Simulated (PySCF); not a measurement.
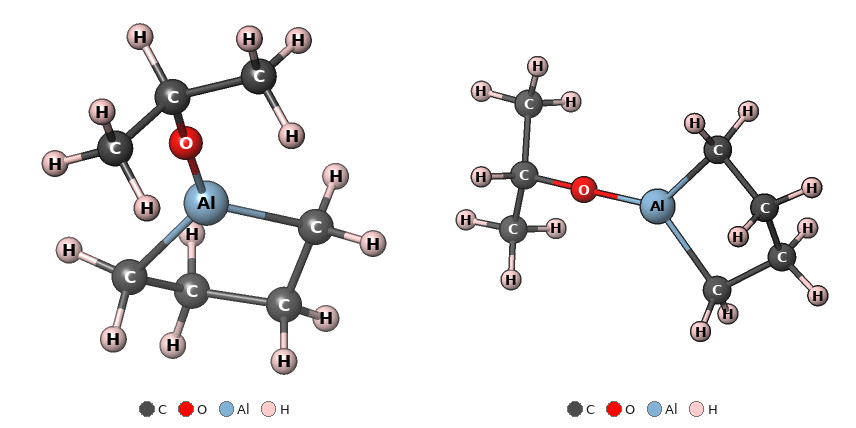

Both panels show the same species.

The geometry was computed by an optimisation with GFN2-xTB. No frequency run is at hand to confirm it as a minimum.

Question: Which formula does it have?

Answer: C₇H₁₅AlO, 24 atoms: 7 carbon, 15 hydrogen, 1 aluminium and 1 oxygen.

Question: Count the bonded pairs by element.

Answer: 15 C–H, 5 C–C, 2 C–Al, 1 C–O, 1 Al–O.

Question: Write the SMILES.

Answer: CC(C)[O][Al]1[CH2]CC[CH2]1

More results for the same structure follow; atom numbers are the same in all pictures, views and colours differ.

### Charges

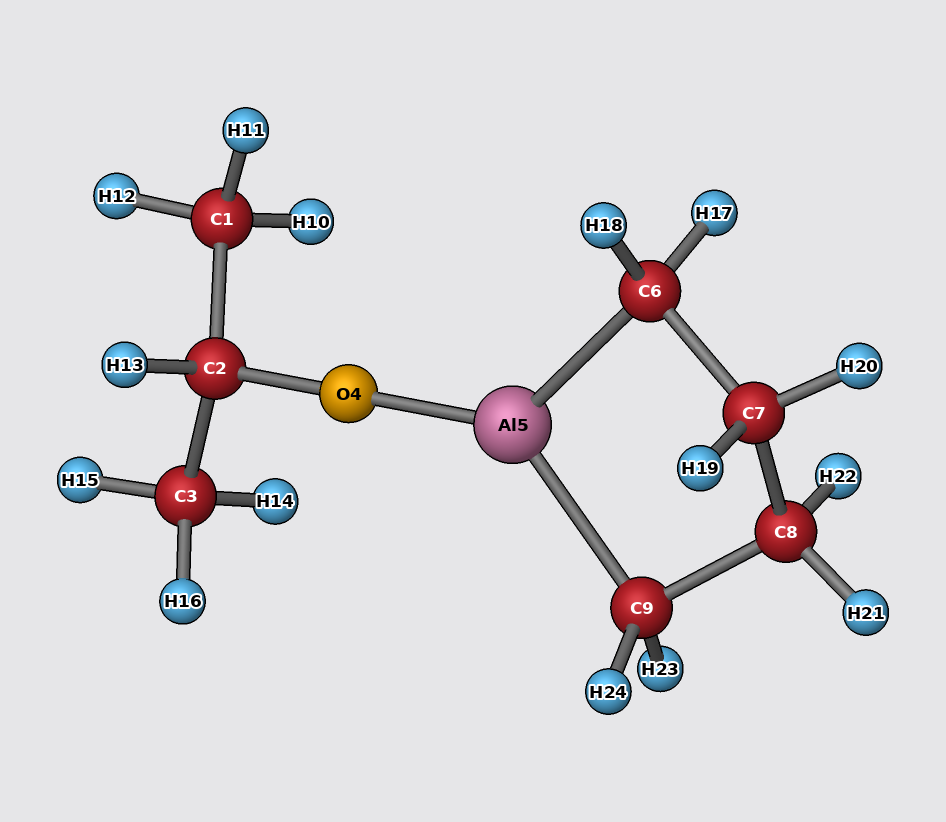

The questions are on IAO charges. No frequency run is at hand to confirm it as a minimum. Method: PBE0/pcSseg-1, gas phase (PySCF 2.14.0).

List the IAO charges.

```json
{"atom": "C1", "value (e)": "−0.43"}
{"atom": "C2", "value (e)": "0.13"}
{"atom": "C3", "value (e)": "−0.43"}
{"atom": "O4", "value (e)": "−0.64"}
{"atom": "Al5", "value (e)": "1.07"}
{"atom": "C6", "value (e)": "−0.62"}
{"atom": "C7", "value (e)": "−0.25"}
{"atom": "C8", "value (e)": "−0.25"}
{"atom": "C9", "value (e)": "−0.62"}
{"atom": "H10", "value (e)": "0.14"}
{"atom": "H11", "value (e)": "0.15"}
{"atom": "H12", "value (e)": "0.14"}
{"atom": "H13", "value (e)": "0.13"}
{"atom": "H14", "value (e)": "0.14"}
{"atom": "H15", "value (e)": "0.14"}
{"atom": "H16", "value (e)": "0.15"}
{"atom": "H17", "value (e)": "0.14"}
{"atom": "H18", "value (e)": "0.14"}
{"atom": "H19", "value (e)": "0.12"}
{"atom": "H20", "value (e)": "0.13"}
{"atom": "H21", "value (e)": "0.13"}
{"atom": "H22", "value (e)": "0.12"}
{"atom": "H23", "value (e)": "0.14"}
{"atom": "H24", "value (e)": "0.14"}
```

### Quadrupole coupling

No frequency run is at hand to confirm it as a minimum. Electric field gradients from the ground-state density, PBE0/pcSseg-1 (PySCF 2.14.0), non-relativistic apart from any core potentials.

Give the largest field-gradient component, the quadrupole coupling constant and the asymmetry for 17O at O4 (Q = −25.6 mb), 27Al at Al5 (Q = 146.6 mb), 2H at H10 (Q = 2.86 mb), 2H at H11 (Q = 2.86 mb).

| atom | V_zz (a.u.) | e²qQ/h (MHz) | η |
| --- | --- | --- | --- |
| O4 | 1.655 | −9.95 | 0.24 |
| Al5 | 1.154 | 39.8 | 0.03 |
| H10 | 0.314 | 0.211 | 0.02 |
| H11 | 0.315 | 0.212 | 0.01 |

### Electronic properties

No frequency run is at hand to confirm it as a minimum. Level of theory: PBE0/pcSseg-1, gas phase (PySCF 2.14.0).

Predict the main results.

- dipole moment: 1.23 D
- HOMO energy (Kohn–Sham orbital): −6.61 eV
- LUMO energy (Kohn–Sham orbital): −0.10 eV
- HOMO–LUMO gap: 6.51 eV

The geometry is semi-empirical. Around Al such bond lengths and angles can be off by a tenth of an ångström or more and by several degrees, and values that hang on the shape move with them.

Timing: the PBE0/pcSseg-1 NMR shielding run behind this (24 atoms in its input) took 56 s of wall time on one thread (processor not recorded).
